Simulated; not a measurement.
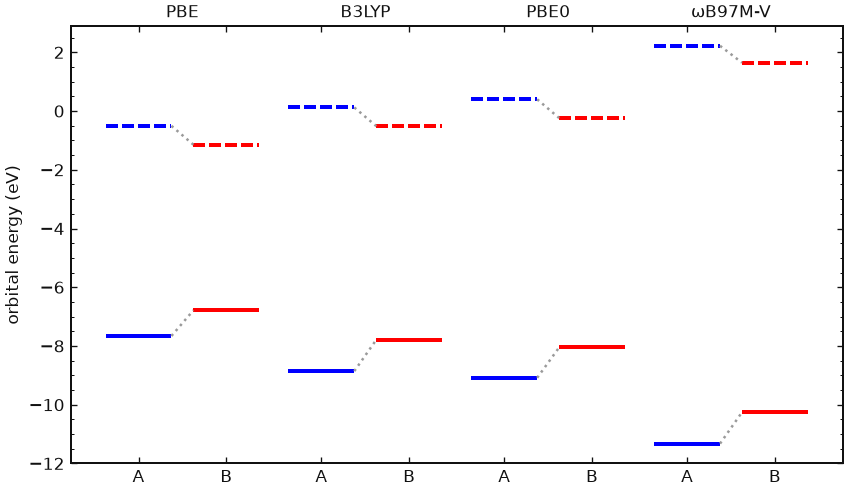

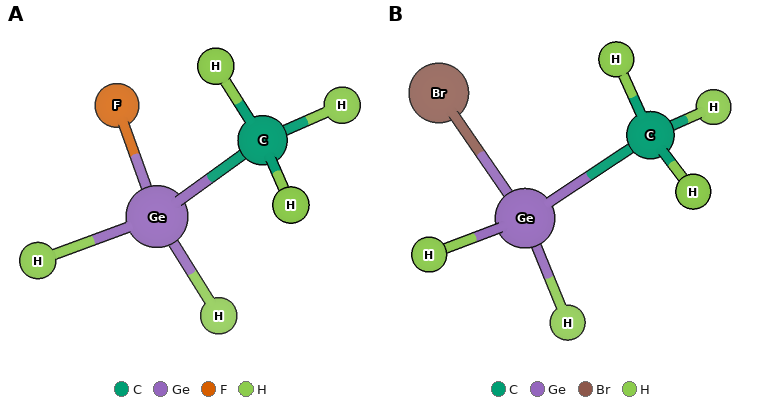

One change: A, CH₅FGe (SMILES [CH3][GeH2][F]), becomes B, CH₅BrGe (SMILES [CH3][GeH2][Br]). F on Ge is replaced by Br. HOMO (solid) and LUMO (dashed) computed in def2-TZVPP at PBE0-D4/def2-TZVP geometries, both minima by their frequencies, gas phase. Empty levels above zero depend strongly on the basis.

Question: What does the change do to HOMO and LUMO?

Answer: PBE: the HOMO rises by 0.87 eV, the LUMO falls by 0.64 eV, and the separation goes from 7.15 to 5.64 eV. B3LYP: the HOMO rises by 1.07 eV, the LUMO falls by 0.64 eV, and the separation goes from 8.98 to 7.28 eV. PBE0: the HOMO rises by 1.03 eV, the LUMO falls by 0.64 eV, and the separation goes from 9.48 to 7.81 eV. ωB97M-V: the HOMO rises by 1.07 eV, the LUMO falls by 0.57 eV, and the separation goes from 13.55 to 11.90 eV.

Question: Do the functionals agree on the effect?

Answer: They agree on the direction for both levels; the HOMO shift lies between 0.87 and 1.07 eV and the LUMO shift between −0.64 and −0.57 eV, while the separations themselves differ by up to 6.4 eV between functionals.
